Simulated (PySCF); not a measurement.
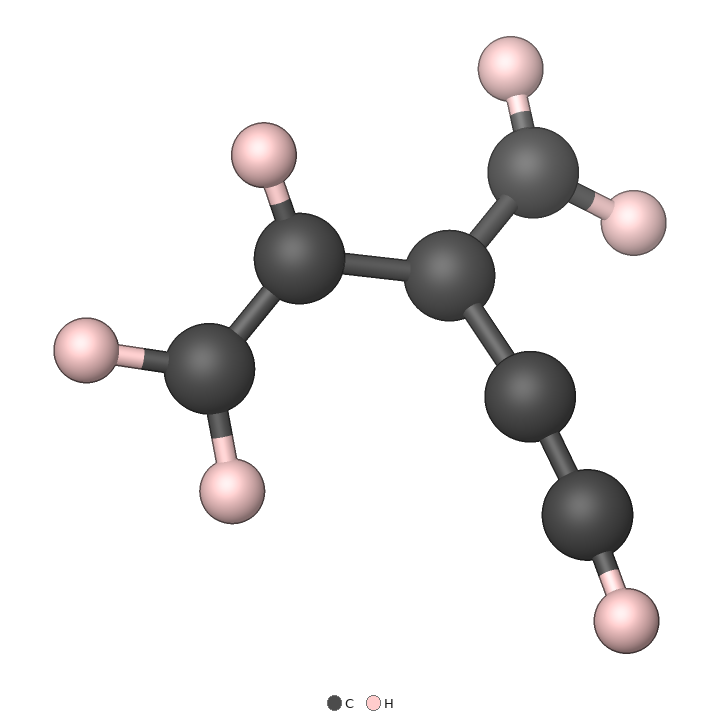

Geometry: a frame of a GFN2-xTB molecular-dynamics simulation, not a minimum. Method: PBE0/def2-SVPD, gas phase (PySCF 2.14.0). Excitations: vertical, linear response.

Predict the main results.

The species is C6H6 (`C#CC(=C)C=C`).
- dipole moment: 0.56 D
- HOMO energy (Kohn–Sham orbital): −6.65 eV
- LUMO energy (Kohn–Sham orbital): −1.46 eV
- HOMO–LUMO gap: 5.19 eV
- mean static polarisability: 74.6 bohr³
- lowest vertical singlet excitation: 4.71 eV
- its oscillator strength: 0.170

Cost: the TDDFT PBE0/def2-SVPD run behind this (12 atoms in its input) took 38 s of wall time on one thread (processor not recorded).
